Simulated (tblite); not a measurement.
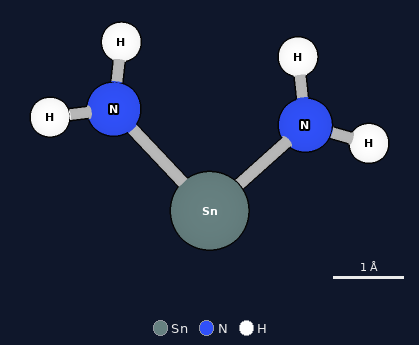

*The input geometry (ball-and-stick view, seen at a tilt). Sticks mark near contacts.*

Bond lengths as drawn: H–N 1.01 Å and N–Sn 2.04 Å.

**Dissociation calculation of SnN$_{2}$H$_{4}$**

SnN$_{2}$H$_{4}$ (Sn(NH2)2), SMILES [NH2][Sn][NH2], computed with GFN2-xTB, R-SCC, ALPB solvent acetonitrile (tblite 0.8.0).

The geometry comes from this level: GFN2-xTB.

The input (run.py):
```python
# GFN2-xTB bond snapping energies
import json
import numpy as np
from tblite.interface import Calculator

symbols = ["Sn", "N", "H", "H", "N", "H", "H"]
numbers = np.array([50, 7, 1, 1, 7, 1, 1])
positions = np.array([  # bohr
    [0.012340, 1.223163, -2.389691],
    [2.831773, -0.023697, -0.067803],
    [4.702697, 0.079973, -0.416496],
    [2.603325, -0.871164, 1.625278],
    [-2.829714, 0.079841, -0.042443],
    [-4.699050, 0.295119, -0.354191],
    [-2.621371, -0.783235, 1.645328],
])

def run(atoms, charge, uhf):
    calc = Calculator("GFN2-xTB", numbers[atoms], positions[atoms], charge=charge, uhf=uhf)
    calc.set("verbosity", 0)
    calc.add("alpb-solvation", "acetonitrile")
    return calc.singlepoint()

sp = run(list(range(len(numbers))), 0, 0)
a, b = [0, 1, 2, 3], [4, 5, 6]  # atoms on either side of the bond
channels = [[0, 1, 0, 1], [1, 0, -1, 0], [-1, 0, 1, 0]]  # charge and unpaired electrons of a, then of b
print(f"whole molecule: E = {sp.get('energy'):.8f} Eh")
print("fragment a:", " ".join(symbols[i] for i in a), "  fragment b:", " ".join(symbols[i] for i in b))
de = []
for qa, na, qb, nb in channels:
    ea, eb = run(a, qa, na).get("energy"), run(b, qb, nb).get("energy")
    de.append(float(ea + eb - sp.get("energy")))
    print(f"a({qa:+d}, {na}) + b({qb:+d}, {nb}): E(a) = {ea:.6f}, E(b) = {eb:.6f} Eh, snapping energy {de[-1] * 2625.4996:.3f} kJ/mol")
out = {k: np.asarray(sp.get(k)).tolist() for k in ("energy", "gradient", "charges", "dipole", "orbital-energies", "orbital-occupations")}
out.update(symbols=symbols, positions=(positions * 0.529177210903).tolist(), snap=de)
json.dump(out, open("results.json", "w"))
```

Machine: 1 thread of AMD EPYC (Zen 3), 189 GiB of memory available, shared host.

Command:
```bash
python run.py
```

Log:
```
whole molecule: E = -10.00706811 Eh
fragment a: Sn N H H   fragment b: N H H
a(+0, 1) + b(+0, 1): E(a) = -6.008757, E(b) = -3.812662 Eh, snapping energy 487.421 kJ/mol
a(+1, 0) + b(-1, 0): E(a) = -5.707081, E(b) = -4.114582 Eh, snapping energy 486.779 kJ/mol
a(-1, 0) + b(+1, 0): E(a) = -6.205675, E(b) = -3.292528 Eh, snapping energy 1336.026 kJ/mol
```

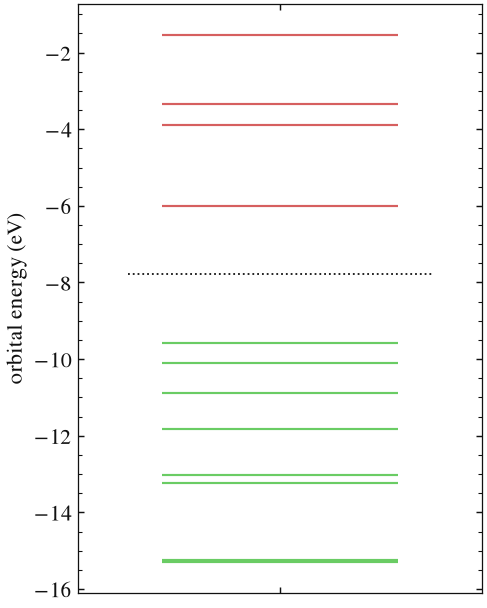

*Orbital energies near the frontier; the dotted line parts filled from empty levels, and levels within 0.02 eV of each other stand side by side.*

Highest filled −9.57 eV, lowest empty −6.01 eV, 3.56 eV apart.

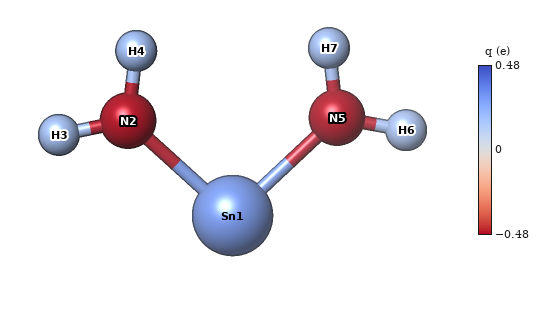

*Mulliken charges, as the colour of each atom (ball-and-stick view, seen on its broad side; atoms are numbered from 1 in the order of the input).*

By element: Sn +0.28, N −0.46 and H +0.16 e.

Summary:

```tsv
quantity	value
outcome	converged
total energy	−10.007068 hartree
basis functions	21
largest force	0.087 eV/Å
HOMO	−9.57 eV
LUMO	−6.01 eV
dipole moment	1.48 D
peak memory	0.069 GiB
```

Time and hardware: the tblite run behind this (7 atoms in its input) took 0.27 s on one thread of AMD EPYC (Zen 3). The machine was shared with other jobs.
